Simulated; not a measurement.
**Cu(111) / 1 × (1 Rh(111), 1 Cu(111)) / Cu(111): do interface resistances add?**

Aim: resistance against the number of bilayers, first Cu(111) / 1 × (1 Rh(111), 1 Cu(111)) / Cu(111).

Calculated with an electronic-structure code; plane-wave DFT, PBE, PAW files; ballistic transport by layer matching (Landauer), zero bias.

### 1. The structure

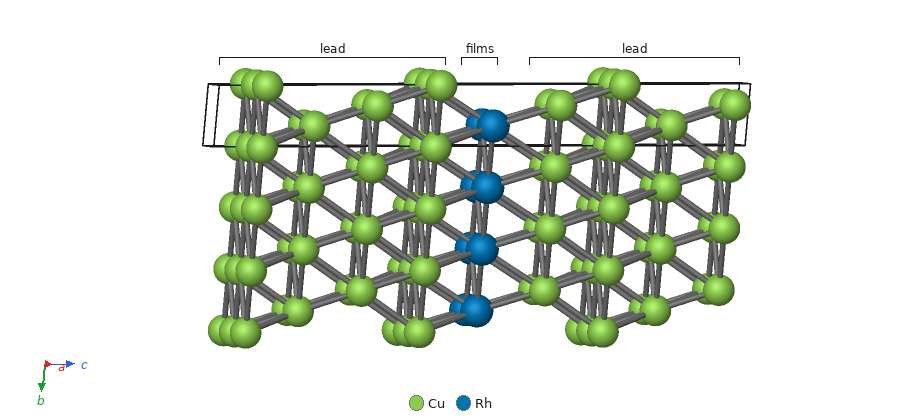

Start, viewed from the side, with the c axis across the page; copper green, rhodium blue. 2×4×1 cells are drawn. Some periodic images of atoms are drawn too.

The cell holds 9 atoms: 8 Cu and 1 Rh. Its edges and angles: a = 2.556 Å, b = 2.556 Å, c = 19.127 Å, α = 90.0°, β = 90.0°, γ = 120.0°. It derives from Cu and Rh. Regions: lead, 8 atoms (8 Cu); films, 1 atom (1 Rh). The structure is stacked along c, and the current runs across the ab planes.

### 2. With 1 film

The film is laid into the lead at the lead's in-plane lattice, and the cell closes on the lead's own image. The mesh across the current, 32×32, is finer than the density's, because channels open and close sharply across the zone. Energies from -1 to 1 eV in steps of 0.036 eV cover the slope of the Fermi function at 300 K, so the program can form a conductance.

Input file input.yaml:

```yaml
crystal:
  lattice:
    - [2.5561627297, 0.0, 0.0]
    - [-1.2780813649, 2.2137018601, 0.0]
    - [0.0, 0.0, 19.127005172]
  atoms:
    - { symbol: Cu, position: [0.0, 0.0, 0.0545589367] }
    - { symbol: Cu, position: [0.3333333333, 0.6666666667, 0.1636768101] }
    - { symbol: Cu, position: [0.6666666667, 0.3333333333, 0.2727946835] }
    - { symbol: Cu, position: [0.0, 0.0, 0.3819125569] }
    - { symbol: Rh, position: [0.3333333333, 0.6666666667, 0.5] }
    - { symbol: Cu, position: [0.6666666667, 0.3333333333, 0.6180874431] }
    - { symbol: Cu, position: [0.0, 0.0, 0.7272053165] }
    - { symbol: Cu, position: [0.3333333333, 0.6666666667, 0.8363231899] }
    - { symbol: Cu, position: [0.6666666667, 0.3333333333, 0.9454410633] }
kpoints:
  mp_grid: { grid: [17, 17, 2] }
hamiltonian:
  xc: pbe
scf:
  occupations: { method: fermi_dirac, width: 0.1 }
output:
  transmission: { leads: [[0, 1]], kmesh: [32, 32], e_range: [-1.0, 1.0], de: 0.036 }
  write_potential: true
  write_density: true
  volumetric_format: npy
  elf: true
```

Run with:

```
$ dft run input.yaml --threads 4 --pin off --max-ram 8192MiB --backend cpu --events-out ev --progress --plain --runs-dir out
```

Numbers of over 12 decimals in the logs are rounded to 6 here.

The program printed:

```text
Engine: dft, aarch64-unknown-linux-gnu
Pseudopotentials: kind: paw
Pseudopotential: Cu, paw, valence charge 19, recommended cutoff 420 eV (normal), Cu.paw
Pseudopotential: Rh, paw, valence charge 17, recommended cutoff 420 eV (normal), Rh.paw
Functional definition: PBE
  parameter kappa = 0.804
  parameter beta = 0.066725
  exchange = pbe_x(kappa = kappa, mu = beta*pi^2/3)
  correlation = pbe_c(beta = beta)
Crystal: 9 atoms, lattice volume = 108.232 Å³
Basis set: ecut = 420 eV, 2169 PW (Γ)
Bands: 102, of which v1, the nominal top of the filled ones, is band 85 counted from 1 (84 counted from 0)
Symmetry: 12 space group operations
Space group: P-3m1 (ITA 164), of the structure as read, at distance tolerance 4.8e-5 Å
k-points: 66 of 578
Non-local potential: Cu, projectors of the file, l = 0: 3, l = 1: 2, l = 2: 3, l = 3: 1
Non-local potential: Rh, projectors of the file, l = 0: 3, l = 1: 2, l = 2: 2, l = 3: 1
PAW form: soft (Blöchl's): semilocal exchange-correlation on the pseudo side does not see the compensation charge
PAW one-centre angular grid: Cu, 590 points (default); XC on 64 Gauss nodes
PAW one-centre angular grid: Rh, 590 points (default); XC on 64 Gauss nodes
Initial density: superposition of atomic densities (neutral atoms: chi_scale 0, normalization atom), corrected by the library's trained network
Initial wavefunctions: pseudopotential atomic-orbital guess
Functional: x = pbe(κ = 0.804, μ = 0.219515), c = pbe(β = 0.066725)
SCF iter   1: F=—  HF=-59404.131202 eV  |F-HF|=—  |Δ(HF+E_count)|=         —  Δρ=7.66e-3  dr2=7.46e-1  ethr=1.77e-3  ⟨swp⟩=5.1  Hψ=21432  notcnv=0  defer=265
preconditioner: auto → Kerker (q_TF=auto, 2.939 Å⁻¹)  [metal: Δε(μ)=0.008 eV  Ē_g=10.276 eV  σ=0.100 eV  W_gap=0.02  n_scr=46 (ndim 8)  ℏωp=35.2 eV  f_vac=0.000  D(μ)=4.29/eV (n_scr^D=16)]
SCF iter   2: F=—  HF=-59404.126217 eV  |F-HF|=—  |Δ(HF+E_count)|=   4.99e-3  Δρ=2.83e-3  dr2=2.82e-1  ethr=4.42e-4  ⟨swp⟩=1.1  Hψ=7799  notcnv=0  defer=280
SCF iter   3: F=—  HF=-59404.122901 eV  |F-HF|=—  |Δ(HF+E_count)|=   3.32e-3  Δρ=2.01e-3  dr2=7.60e-2  ethr=1.67e-4  ⟨swp⟩=1.0  Hψ=6199  notcnv=0  defer=280
SCF iter   4: F=—  HF=-59404.121630 eV  |F-HF|=—  |Δ(HF+E_count)|=   1.27e-3  Δρ=7.67e-4  dr2=7.80e-3  ethr=4.50e-5  ⟨swp⟩=1.0  Hψ=6199  notcnv=0  defer=280
SCF iter   5: F=—  HF=-59404.121368 eV  |F-HF|=—  |Δ(HF+E_count)|=   2.62e-4  Δρ=2.49e-4  dr2=5.89e-4  ethr=4.62e-6  ⟨swp⟩=1.1  Hψ=6205  notcnv=0  defer=280
SCF iter   6: F=—  HF=-59404.121344 eV  |F-HF|=—  |Δ(HF+E_count)|=   2.39e-5  Δρ=1.52e-4  dr2=3.59e-5  ethr=3.48e-7  ⟨swp⟩=1.7  Hψ=6397  notcnv=0  defer=280
SCF iter   7: F=—  HF=-59404.121354 eV  |F-HF|=—  |Δ(HF+E_count)|=   1.02e-5  Δρ=8.36e-5  dr2=2.06e-5  ethr=2.13e-8  ⟨swp⟩=2.1  Hψ=9731  notcnv=0  defer=280
SCF iter   8: F=—  HF=-59404.121352 eV  |F-HF|=—  |Δ(HF+E_count)|=   2.00e-6  Δρ=2.97e-5  dr2=2.01e-6  ethr=1.22e-8  ⟨swp⟩=2.6  Hψ=9252  notcnv=0  defer=280
SCF iter   9: F=—  HF=-59404.121352 eV  |F-HF|=—  |Δ(HF+E_count)|=   1.46e-7  Δρ=7.47e-6  dr2=3.37e-7  ethr=1.19e-9  ⟨swp⟩=2.2  Hψ=9626  notcnv=0  defer=280
SCF iter  10: F=-59404.121352 eV  HF=-59404.121352 eV  |F-HF|=5.04e-8  |Δ(HF+E_count)|=   3.03e-8  Δρ=4.16e-6  dr2=5.35e-8  ethr=5.92e-11  ⟨swp⟩=7.3  Hψ=21504  notcnv=0
SCF 1 converged in 10 iterations: F = -59404.121352 eV  dr2 = 5.35e-8
  greatest PAW one-centre occupation: 1.000 electrons in one spin orbital (limit 2), on the Cu atom at site 5 (counted from 0), in its partial waves of l = 0
transmission: 287 of 2856 steps passed
transmission: 575 of 2856 steps passed
[...]
transmission: 2856 of 2856 steps passed
SCF converged after 10 iterations
Free energy (F): -59404.121352 eV
Harris-Foulkes:  -59404.121352 eV  (|F-HF|=5.04e-8)
Internal energy: -59403.988248 eV  (E = F + TS)
E sigma→0 (E₀):  -59404.054800 eV
Entropy (-TS):   -0.133105 eV (-14.789 meV/atom)
Fermi energy:    17.433595 eV
--- Per-component energies (eV) ---
  E_band       = -2934.481276
  E_kinetic    = 2974.642558
  E_local      = -35018.585709  (includes V_loc(G=0)·N_el)
  E_nonlocal   = 3473.955822
  E_hartree    = 15362.585708
  E_xc         = -939.005460
  E_vxc        = -1204.033730  (∫ρ·V_xc dr)
  E_paw        = -16889.971724  (= ΣΔE_a)
  E_vpaw       = -3885.636331  (= ΣTr[D̂ρ^β])
  E_aug_tail   = 0.003204  (compensation charges beyond the density's cutoff)
  E_ewald      = -28367.612647
  E_smearing   = -0.133105  (= −TS)
  E_closure    = -0.000000  (closes the sum)
  Σ components = -59404.121352   (vs F -59404.121352, Δ=0.00e0)
--- Band table (eV; the first three rows and the last of 66) ---
  k-point 0: bands = [... 81 lower, 15.6129, 15.7590, 15.7590, 15.7928, 15.7928, 15.9293, 16.0711, 17.6628, ... 13 higher]
  k-point 1: bands = [... 81 lower, 15.6465, 15.6465, 15.7418, 15.7418, 15.7990, 15.7990, 16.4955, 17.6628, ... 13 higher]
  k-point 2: bands = [... 81 lower, 15.5887, 15.6282, 15.7637, 15.7661, 15.7964, 16.3187, 16.5595, 17.6387, ... 13 higher]
  k-point 65: bands = [... 81 lower, 20.1568, 20.1637, 20.2909, 20.5679, 20.7723, 21.2969, 21.4621, 21.9261, ... 13 higher]
--- Transmission ---
  basis      : 55 plane waves across, 28 finite elements along
  points     : 102, standing for a mesh of 32 x 32
  filling    : by the input's occupations and mesh, since the crystals that have channels conduct as metals do. If one of these is a semiconductor, that mesh has misplaced its level
  energies   : 56 from -1.000000 to 0.980000 eV about the Fermi level, 0.036000 eV apart; the leads are filled to 0.000000 eV, and channels, transmission and decay are at 0.008000 eV
  crystal 0  : Cu1, at the sites [0, 1], period 2.0871 Å, over 16.70 Å; its Hamiltonian steps by up to 7.5 meV
    offset         : up to 0.0000 Å between an atom of the period and one for which it stands
    filled         : 19.0 meV over the level at which it is neutral
    channels       : 7.880859e-1 a spin
    conductance    : 1.0811e15 S/m² at 300 K; may be off by some 0.0 % by where its bands' edges are placed, 2.9 % from the k-mesh, 0.1 % from the distance to neutral
    slowest decay  : 0.0488 /Å at (0.0938, 0.0000)
  junction   : crystal 0 to crystal 0, 0.70 to 17.74 Å
    transmission   : 6.062586e-1 a spin
    conductance    : 8.3224e14 S/m² at 300 K (7.8127e14 on every other point, 8.3347e14 on every other energy)
    error estimate : 0.1 % from the energy spacing and 0.0 % from band edges of the leads and from resonances (wavevectors taken as independent; lower de), 4.3 % from the k-mesh, 2.0 % from the steps of its leads' Hamiltonians or their offsets (lay more layers), 1.0 % from the distance to neutral
    resistance     : 2.7664e-4 Ω µm² beyond half of each lead's own
```

The job ended after 69 s (4 threads of Arm Neoverse V2, shared host; peak memory 0.87 GiB).

Numbers from this step:

```yaml
free_energy: -59404.1214 eV
energy_at_zero_smearing: -59404.0548 eV
fermi_energy: 17.43 eV
cell_area: 5.659 Å²
step_of_the_lead_s_potential: 7.5 meV
ballistic_conductance_of_the_lead: 1.08e15 S/m²
estimated_errors_of_the_lead_s_conductance: 0, 2.9, 0.1 % (band edges, k-mesh, distance from neutral)
lead_conductance_per_cell: 0.7895 G₀
conductance_of_the_junction: 8.32e14 S/m²
junction_conductance_per_cell: 0.6078 G₀
estimated_errors_of_the_junction_s_conductance: 0.1, 0, 4.3, 2, 1 % (energy step, band edges, k-mesh, leads' steps, distance from neutral)
area_resistance_that_the_stack_adds_contact_term_taken_off_spin_by_spin: 0.2766 fΩ m²
```

Per spin. Table of transmission, zone mean by energy, zero at the Fermi level:

| energy (eV) | transmission, zone mean |
| --- | --- |
| -1.000 | 0.451 |
| -0.784 | 0.488 |
| -0.604 | 0.504 |
| -0.388 | 0.547 |
| -0.208 | 0.584 |
| -0.064 | 0.602 |
| 0.008 | 0.606 |
| 0.116 | 0.653 |
| 0.188 | 0.647 |
| 0.404 | 0.590 |
| 0.584 | 0.608 |
| 0.800 | 0.578 |

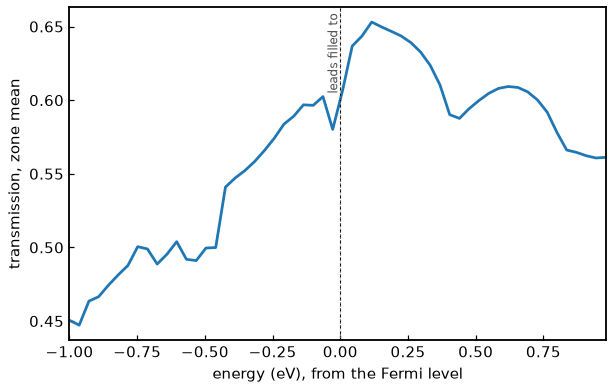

Transmission, zone mean, plotted against energy.

Per spin. Open channels, zone mean, lead against energy, zero at the Fermi level:

| energy (eV) | open channels, zone mean, lead |
| --- | --- |
| -1.000 | 0.647 |
| -0.784 | 0.688 |
| -0.604 | 0.741 |
| -0.388 | 0.753 |
| -0.208 | 0.782 |
| 0.008 | 0.788 |
| 0.188 | 0.835 |
| 0.404 | 0.823 |
| 0.584 | 0.829 |
| 0.800 | 0.847 |

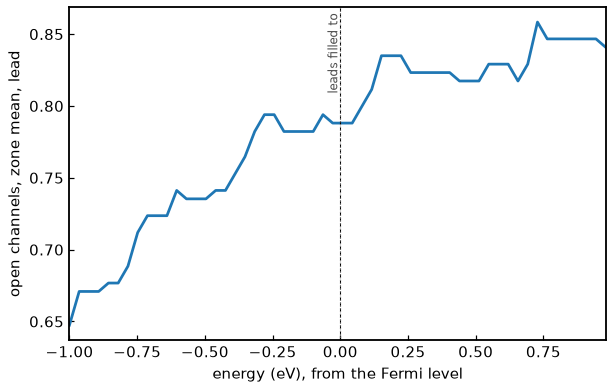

Open channels, zone mean, lead against energy.

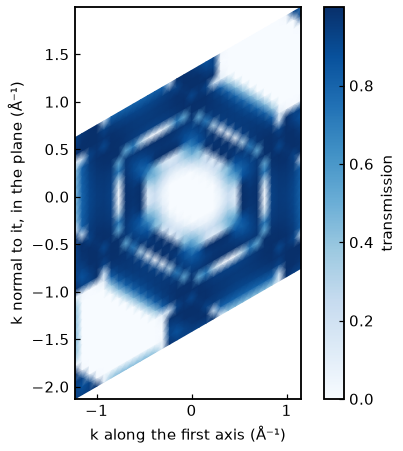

Transmission over k1 and k2. At 0.0080 eV from the Fermi level.

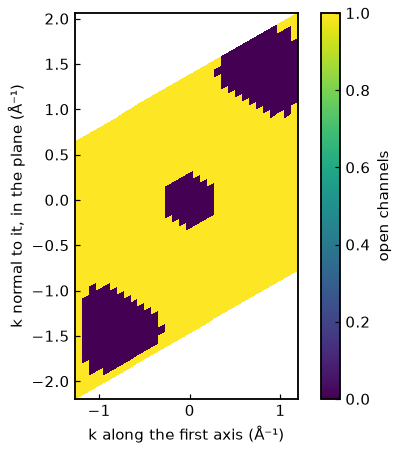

Open channels over k1 and k2. At 0.0080 eV from the Fermi level.

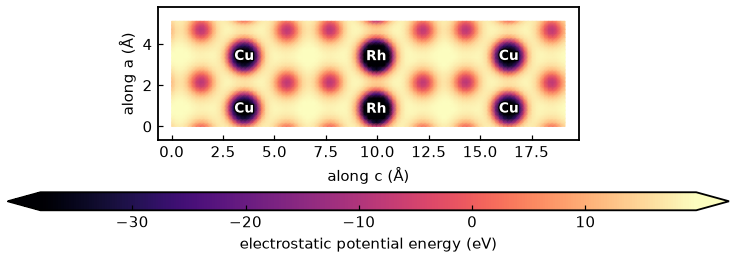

Electrostatic potential energy in the ca plane at fractional y = 0.667, with atoms of Cu and Rh within 0.2 Å of it. With pseudopotentials it is smooth inside the atoms' cores, unlike the true potential.

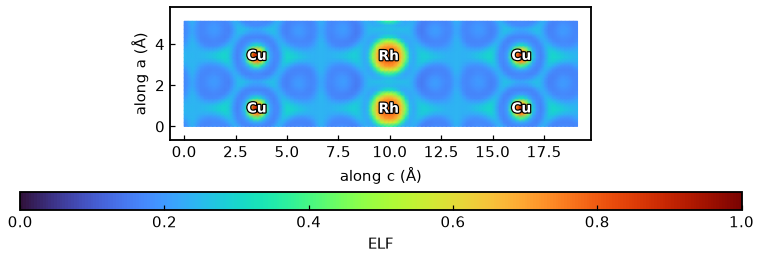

ELF in the ca plane at fractional y = 0.667, with atoms of Cu and Rh within 0.2 Å of it. It is the smooth field of the valence electrons, not physical close to the nuclei.

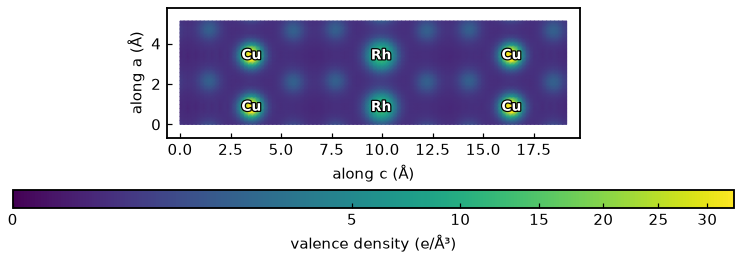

Valence density in the ca plane at fractional y = 0.667, with atoms of Cu and Rh within 0.2 Å of it. It is the smooth field of the valence electrons, not physical close to the nuclei. The colour scale is stretched toward low values.

The lead's potential steps by 7.5 meV from period to period, small in itself. The program estimates the junction's conductance to 4.3 % from the k-mesh, 1 % from the leads' distance from neutral and 2 % from their steps.

By hand: 1/G − 1/G_lead = 1/0.8322 − 1/1.081 = 0.277 fΩ m² with G in 10¹⁵ S/m².

### 3. With 2 films, bilayers 2

The stack now holds 2 films; the k-mesh follows the cell, and the energies span -0.27 to 0.27 eV.

System of this step: Cu(111) / 2 × (1 Rh(111), 1 Cu(111)) / Cu(111). The cell holds 11 atoms: 9 Cu and 2 Rh. Cell: a = 2.556 Å, b = 2.556 Å, c = 23.690 Å, α = 86.9°, β = 93.1°, γ = 120.0°. It derives from Cu and Rh. Regions: lead, 8 atoms (8 Cu); films, 3 atoms (2 Rh and 1 Cu). The structure is stacked along c, and the current runs across the ab planes.

Input file input.yaml:

```yaml
crystal:
  lattice:
    - [2.5561627297, 0.0, 0.0]
    - [-1.2780813649, 2.2137018601, 0.0]
    - [-1.2780813649, 0.73790062, 23.6443234402]
  atoms:
    - { symbol: Cu, position: [0.0147117632, 0.9852882368, 0.0441352897] }
    - { symbol: Cu, position: [0.377468623, 0.622531377, 0.1324058691] }
    - { symbol: Cu, position: [0.7402254828, 0.2597745172, 0.2206764484] }
    - { symbol: Cu, position: [0.1029823426, 0.8970176574, 0.3089470278] }
    - { symbol: Rh, position: [0.468157838, 0.531842162, 0.4044735139] }
    - { symbol: Cu, position: [0.8333333333, 0.1666666667, 0.5] }
    - { symbol: Rh, position: [0.1985088287, 0.8014911713, 0.5955264861] }
    - { symbol: Cu, position: [0.5636843241, 0.4363156759, 0.6910529722] }
    - { symbol: Cu, position: [0.9264411839, 0.0735588161, 0.7793235516] }
    - { symbol: Cu, position: [0.2891980436, 0.7108019564, 0.8675941309] }
    - { symbol: Cu, position: [0.6519549034, 0.3480450966, 0.9558647103] }
kpoints:
  mp_grid: { grid: [17, 17, 2] }
hamiltonian:
  xc: pbe
scf:
  occupations: { method: fermi_dirac, width: 0.1 }
output:
  transmission:
    leads: [[0, 1]]
    kmesh: [32, 32]
    e_range: [-0.27, 0.27]
    de: 0.036
  write_potential: true
  write_density: true
  volumetric_format: npy
```

The program printed:

```text
[...]
--- Transmission ---
  basis      : 55 plane waves across, 33 finite elements along
  points     : 273, standing for a mesh of 32 x 32
[...]
filled         : 18.3 meV over the level at which it is neutral
    channels       : 7.880859e-1 a spin
[...]
slowest decay  : 0.0528 /Å at (-0.0938, 0.0938)
  junction   : crystal 0 to crystal 0, 0.70 to 22.26 Å
    transmission   : 5.543429e-1 a spin
[...]
resistance     : 4.2961e-4 Ω µm² beyond half of each lead's own
[key lines of the parts left out:]
SCF converged after 11 iterations
Free energy (F): -72431.951739 eV
Fermi energy:    17.831107 eV
```

Run time: 1.9 min. Hardware: 4 threads; peak memory 1.9 GiB; 7.3 min of CPU time.

This step gave:

* free energy: -72431.9517 eV
* energy at zero smearing: -72431.8482 eV
* Fermi energy: 17.83 eV
* step of the lead's potential: 9.8 meV
* conductance of the junction: 7.38e14 S/m²
* junction conductance per cell: 0.5391 G₀
* estimated errors of the junction's conductance: 0.3, 0, 4, 4.6, 1.3 % (energy step, band edges, k-mesh, leads' steps, distance from neutral)
* area resistance that the stack adds (contact term taken off, spin by spin): 0.4296 fΩ m²

Per spin. Transmission, zone mean against energy, zero at the Fermi level:

| energy (eV) | transmission, zone mean |
| --- | --- |
| -0.270 | 0.470 |
| -0.234 | 0.492 |
| -0.198 | 0.495 |
| -0.162 | 0.514 |
| -0.126 | 0.521 |
| -0.090 | 0.507 |
| -0.054 | 0.514 |
| -0.018 | 0.533 |
| 0.018 | 0.554 |
| 0.054 | 0.547 |
| 0.090 | 0.562 |
| 0.126 | 0.537 |
| 0.162 | 0.529 |
| 0.198 | 0.520 |
| 0.234 | 0.513 |
| 0.270 | 0.506 |

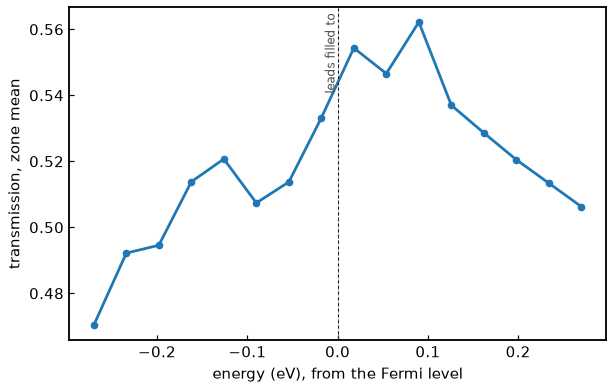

Transmission, zone mean against energy.

The conductance of the junction is 7.4e14 S/m², 11 % under the 8.3e14 S/m² of the last finished run.

(Continued in part 2 of 2.)

[Logs are printed without paths, hosts, clocks, repeated set-up lines and the standing remarks that a program may print on its own settings, such as how far it seeks lower states.]

[Hosts, paths, dates, database ids (printed as entryN), source tags and the programs' standing remarks are cut or masked in the printed files.]
